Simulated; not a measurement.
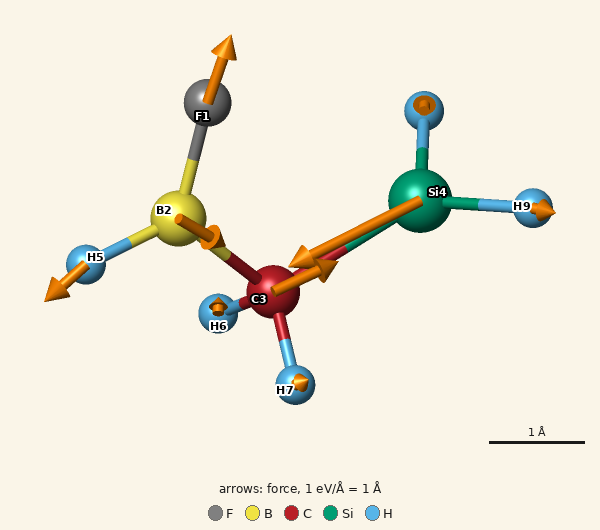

Starting geometry of CH₅BFSi (charge +1) with the computed forces as orange arrows. The picture is a ball-and-stick view, seen at a tilt.

Method: RKS PBE0-D4/def2-TZVP.

Input
```yaml
crystal:
  periodic: [false, false, false]
  atoms:
    - {symbol: F, position_ang: [-1.070000, 1.367860, -0.984440]}
    - {symbol: B, position_ang: [-0.255500, 1.435020, 0.027410]}
    - {symbol: C, position_ang: [0.386190, 0.053280, 0.562890]}
    - {symbol: Si, position_ang: [-0.046220, -1.434010, -0.479460]}
    - {symbol: H, position_ang: [-0.024680, 2.471270, 0.512020]}
    - {symbol: H, position_ang: [0.042080, -0.073200, 1.598150]}
    - {symbol: H, position_ang: [1.471370, 0.191090, 0.645010]}
    - {symbol: H, position_ang: [-1.256070, -2.212590, -0.236900]}
    - {symbol: H, position_ang: [0.752820, -1.798710, -1.644670]}
basis:
  gaussian: {orbitals: def2-TZVP}
total_charge: 1
hamiltonian: {xc: pbe0, dispersion: d4}
relax: {f_tol: 0.005, max_steps: 200}
```

Run as
```bash
dft run in.yaml --threads 2 --pin off --events-out ev --progress --plain --max-ram 4352MiB
```

Question: What follows when this structure is relaxed?

Answer: It isn't relaxed: the largest force vector, on Si4, is 1.63 eV/Å. The final displacements have little in common with the starting forces (cosine between the two patterns 0.07). After 13 accepted moves (14 points after the start) the energy has fallen by 8.41 kcal/mol. The largest force component goes from 1.4 to 0.0022 eV/Å. The line search rejected the trial step at point 8 of the run, counted from 0. The atom that moves furthest after the best rigid fit is F1 (0.75 Å). By element the largest moves are F 0.75 Å, H 0.43 Å, Si 0.40 Å, C 0.24 Å, B 0.22 Å. Near-neighbour distances that change, for instance: F1–Si4 3.025 → 1.909 Å, B2–Si4 2.921 → 2.393 Å, F1–B2 1.301 → 1.439 Å, B2–C3 1.615 → 1.550 Å. New bonds form: F1–Si4 (3.03 → 1.91 Å). Bond angles that change, for instance: B2–C3–Si4 113.9° → 89.2°, C3–B2–H5 122.9° → 140.6°, F1–B2–C3 117.6° → 103.4°.

Timing: a run of the PBE0-D4/def2-TZVP relaxation behind this (9 atoms in its input) took 67 s of wall time on 2 threads of Intel Xeon Platinum 8175M. The host was shared with other jobs. The program was a development build.
